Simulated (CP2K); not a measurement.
# GFN1-xTB run of C2H2Cl2Si (SMILES C#C[SiH](Cl)Cl)

Aim: the vertical ionisation energy of C2H2Cl2Si at GFN1-xTB, from 2 runs. 

The results are computed with CP2K 2026.2.

12 further runs of the same task are left out: 7 that didn't finish, 5 set aside as unsound or not needed.

### 1 Starting point

C2H2Cl2Si: 7 atoms, total charge 0, spin state singlet. SMILES: `C#C[SiH](Cl)Cl`. Geometry: relaxed at PBE0-D4/def2-TZVP.

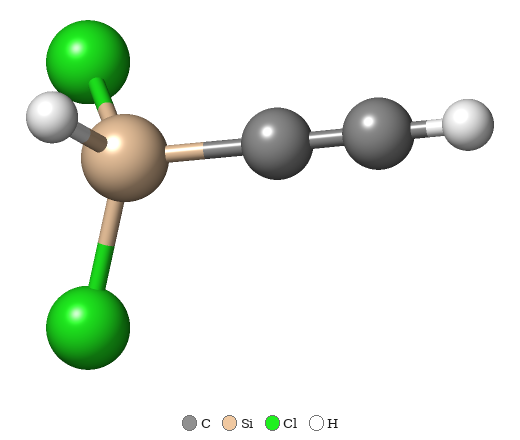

Viewed from a chosen angle; carbon grey, silicon light orange, chlorine green, hydrogen white.

### 2 A single-point energy at GFN1-xTB

calc.inp reads:

```
&GLOBAL
    PROJECT_NAME calc
    RUN_TYPE ENERGY
    PRINT_LEVEL MEDIUM
&END GLOBAL

&FORCE_EVAL
    METHOD QUICKSTEP
    &DFT
        &QS
            METHOD XTB
            EPS_DEFAULT 1.0E-10
            &XTB
                GFN_TYPE 1
                CHECK_ATOMIC_CHARGES F
            &END XTB
        &END QS
        # no periodic images
        &POISSON
            PERIODIC NONE
            POISSON_SOLVER ANALYTIC
        &END POISSON
        &SCF
            SCF_GUESS ATOMIC
            EPS_SCF 1.0E-07
            MAX_SCF 150
            ADDED_MOS 8
            &DIAGONALIZATION
                ALGORITHM STANDARD
            &END DIAGONALIZATION
            &MIXING
                METHOD BROYDEN_MIXING
                ALPHA 0.4
                NBUFFER 8
            &END MIXING
            &SMEAR ON
                METHOD FERMI_DIRAC
                ELECTRONIC_TEMPERATURE [K] 300
            &END SMEAR
        &END SCF
        # extra output
        &PRINT
            &MOMENTS
                PERIODIC F
                REFERENCE COM
                MAX_MOMENT 1
            &END MOMENTS
            &MO ON
                ENERGIES T
                OCCUPATION_NUMBERS T
                NDIGITS 6
                &EACH
                    QS_SCF 0
                &END EACH
                ADD_LAST NUMERIC
            &END MO
            &HIRSHFELD OFF
            &END HIRSHFELD
        &END PRINT
    &END DFT
    &SUBSYS
        &CELL
            ABC 18.8 19.3 20.8
            PERIODIC NONE
        &END CELL
        &COORD
            C      0.222100    -0.669300     1.881600
            C      0.127700    -0.285200     0.743200
            Si     0.012700     0.282700    -0.968900
            Cl    -1.510600    -0.698400    -1.899200
            Cl    -0.353700     2.286200    -0.986900
            H      0.302500    -1.008200     2.889500
            H      1.260700     0.024000    -1.705100
        &END COORD
        &TOPOLOGY
            &CENTER_COORDINATES
            &END CENTER_COORDINATES
        &END TOPOLOGY
    &END SUBSYS
&END FORCE_EVAL
```

On the command line:

```
$ OMP_NUM_THREADS=1 cp2k.psmp -i calc.inp > calc.out 2>&1
```

Output, cut to the lines that bear on the results:

```text
CP2K| version string:                                       CP2K version 2026.2
[...]
 GLOBAL| Method name                                                        CP2K
[...]
 GLOBAL| Run type                                                         ENERGY
[...]
                             - Atoms:                                          7
[...]
                             - Spherical basis functions:                     39
[...]
 Number of electrons:                                                         28
[...]
     1 NoMix/Diag. 0.40E+00    0.0     0.13875345       -15.7422954637 -1.57E+01
[...]
    36 Broy./Diag. 0.40E+00    0.0     0.00000010       -15.7469021170 -2.50E-10
  *** SCF run converged in    36 steps ***
[...]
  Fermi energy:                                                -0.28208305538204
[...]
 TB_DIPOLE| Moment [Debye]          0.60647606      -0.41487135       0.58814417
 TB_DIPOLE| Derivative [a.u.]       0.00000000       0.00000000       0.00000000
[...]
 ENERGY| Total FORCE_EVAL ( QS ) energy [hartree]            -15.746902117048963
[...]
```

Wall time 0.28 s (1 thread of Arm Neoverse V2, shared host).

### 3 The doublet cation, same level

molecule.inp reads:

```
&GLOBAL
  PROJECT molecule
  RUN_TYPE ENERGY
  PRINT_LEVEL MEDIUM
&END
&FORCE_EVAL
  METHOD QUICKSTEP
  &DFT
    CHARGE 1
    MULTIPLICITY 2
    UKS T
    &QS
      METHOD XTB
      EPS_DEFAULT 1.0E-10
      &XTB
        GFN_TYPE 1
        CHECK_ATOMIC_CHARGES F
      &END
    &END
    &POISSON
      PERIODIC NONE
      POISSON_SOLVER ANALYTIC
    &END
    &SCF
      SCF_GUESS ATOMIC
      EPS_SCF 1.0E-07
      MAX_SCF 40
      &OT ON
        MINIMIZER CG
        PRECONDITIONER FULL_SINGLE_INVERSE
      &END
      &OUTER_SCF
        EPS_SCF 1.0E-07
        MAX_SCF 10
      &END
    &END
    &PRINT
      &MOMENTS
        PERIODIC F
        REFERENCE COM
        MAX_MOMENT 1
      &END
      &MO_CUBES
        NLUMO 3
        NHOMO -1
        WRITE_CUBE F
      &END
      &HIRSHFELD OFF
      &END
    &END
  &END
  &SUBSYS
    &CELL
      ABC [angstrom] 18.8 19.3 20.8
      PERIODIC NONE
    &END
    &COORD
      C      0.222100    -0.669300     1.881600
      C      0.127700    -0.285200     0.743200
      Si     0.012700     0.282700    -0.968900
      Cl    -1.510600    -0.698400    -1.899200
      Cl    -0.353700     2.286200    -0.986900
      H      0.302500    -1.008200     2.889500
      H      1.260700     0.024000    -1.705100
    &END
    &TOPOLOGY
      &CENTER_COORDINATES
      &END
    &END
  &END
&END
```

On the command line:

```
$ OMP_NUM_THREADS=1 cp2k.psmp -i molecule.inp > molecule.out 2>&1
```

Output, cut to the lines that bear on the results:

```text
CP2K| version string:                                       CP2K version 2026.2
[...]
 GLOBAL| Method name                                                        CP2K
[...]
 GLOBAL| Run type                                                         ENERGY
[...]
                             - Atoms:                                          7
[...]
                             - Spherical basis functions:                     39
[...]
 Number of electrons:                                                         14
[...]
     1 OT CG       0.80E-01    0.0     0.01772215       -15.1720146920 -1.52E+01
[...]
     4 OT CG       0.36E+00    0.0     0.00000008       -15.1953696878 -1.97E-12
  *** SCF run converged in     4 steps ***
[...]
 TB_DIPOLE| Moment [Debye]          1.42746546      -0.87916240       1.15680745
 TB_DIPOLE| Derivative [a.u.]       0.00000000       0.00000000       0.00000000
[...]
 ENERGY| Total FORCE_EVAL ( QS ) energy [hartree]            -15.195369687751072
[...]
```

It took 1.5 s on 1 thread of Arm Neoverse V2, shared host.

### 4 Summary of results

At GFN1-xTB:

| quantity | value |
| --- | --- |
| singlet C2H2Cl2Si: total energy | -15.74690 Eh |
| singlet C2H2Cl2Si: dipole moment (from atomic charges alone) | 0.94 D |
| singlet C2H2Cl2Si: HOMO energy | -12.42 eV |
| singlet C2H2Cl2Si: LUMO energy | -6.78 eV |
| singlet C2H2Cl2Si: HOMO–LUMO gap | 5.64 eV |
| singlet C2H2Cl2Si: dispersion energy | -8.40 kJ/mol |
| doublet cation: total energy | -15.19537 Eh |
| doublet cation: HOMO energy (highest over α and β) | -17.56 eV |
| doublet cation: dispersion energy | -8.40 kJ/mol |
| vertical ionisation energy (to the doublet cation) | 15.008 eV |

**Reading.** Removing an electron at fixed nuclei costs 15.01 eV (346 kcal/mol). No empirical shift is applied, and without it xTB methods put this difference several eV too high. The dipole (singlet C2H2Cl2Si) comes from point charges on the atoms alone, without atomic dipoles, so it is partial.
